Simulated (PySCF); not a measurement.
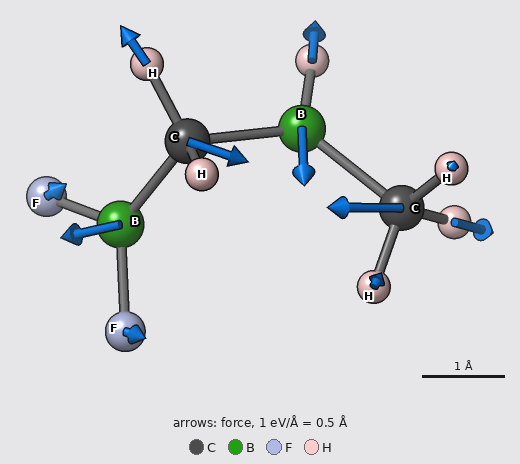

Starting geometry of C2H6B2F2 with the computed forces as blue arrows. Style: ball-and-stick. Shown face on.

The start comes from GFN2-xTB. Its atoms were then displaced at random by about 0.01 Å.

These are results of PBE0-D3(BJ)/def2-SVP geometry optimisation, gas phase in PySCF, not measurements. 

Question: What follows when this structure is relaxed?

Answer: It isn't relaxed: the largest force vector, on a C atom, is 2.22 eV/Å. The final displacements follow the starting forces only in part (cosine between the two patterns 0.44). The atom that moves furthest after the best rigid fit is an F atom (0.081 Å). Largest moves by element: F 0.081 Å, H 0.068 Å, B 0.046 Å, C 0.044 Å. Near-neighbour distances that change, for instance: B–H 1.161 → 1.214 Å, C–H 1.058 → 1.100 Å, B–C 1.590 → 1.560 Å, B–C 1.529 → 1.557 Å. Bond angles that change, for instance: F–B–F 111.2° → 115.9°, C–B–F 125.3° → 121.7°, B–C–H 111.9° → 109.1°. Over 9 geometry steps the energy falls by 3.96 kcal/mol.

The PBE0-D3(BJ)/def2-SVP geometry optimisation behind this (12 atoms in its input) took 45 s on one thread of Arm Neoverse V1, with a peak memory of 0.46 GiB. The host was shared with other jobs.
